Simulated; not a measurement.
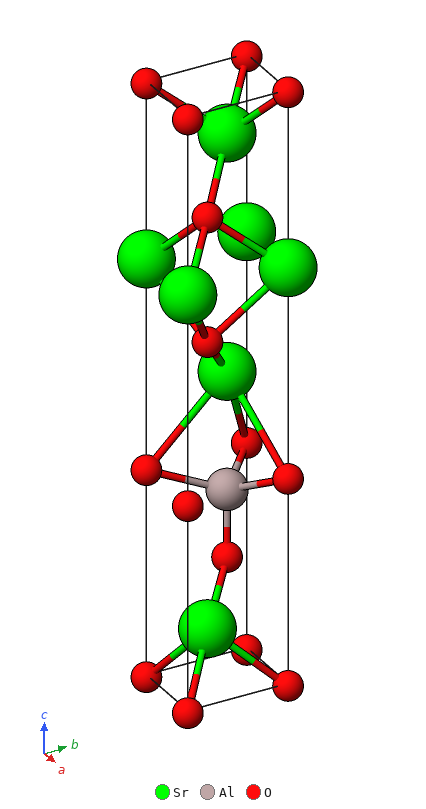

A ball-and-stick rendering, viewed slightly off an axis. The wireframe shows the conventional unit cell. Cell: a = 3.60 Å, b = 3.60 Å, c = 15.17 Å, α = 90.00°, β = 90.00°, γ = 120.00°.

The model was built from a structure type filled with these elements by a generator (whether the compound takes this form wasn't checked). Earlier steps of the study may have refined or changed the cell and positions. The program was used for an electronic-structure calculation on it.

**In words:**

It has the composition Sr₄AlO₅. Its lattice is primitive hexagonal, its space group P3m1 (No. 156). Counting shared atoms by their share gives 4 Sr, 1 Al, 5 O, or 10 atoms.

Setup: unnamed code, DFT PBE, scalar-relativistic, plane waves, PAW; a basis cut at 420 eV, a 12×12×4 grid in reciprocal space, Gaussian smearing of 0.1 eV, no spin polarisation.

**Is it conducting or gapped at this level?**

A metal: bands cross the Fermi level.

**How are the electrons shared out in a Bader analysis?**

Sr +1.32 to +1.52 e; Al +2.07 e; O -1.77 to -1.48 e.

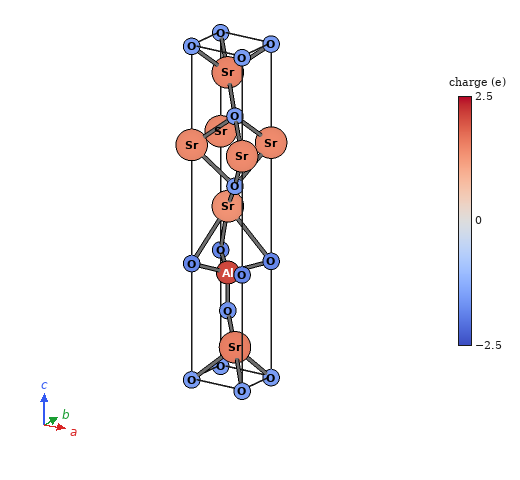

The atoms coloured by those charges. The run's cell of 10 atoms is drawn.

**Is the structure in equilibrium?**

Yes. The largest force is 0.01 eV/Å. The pressure is 0.0 GPa, close to zero.

Time and hardware: the PBE single point behind this (10 atoms in its input) took 6.9 min of wall time on one thread of Arm Neoverse V1, with a peak memory of 1 GiB. The command was `dft run input.yaml --threads 1 --pin off --max-ram 2560MiB --backend cpu --events-out ev --progress --plain --runs-dir out`. The host was shared, and the program was a development build.
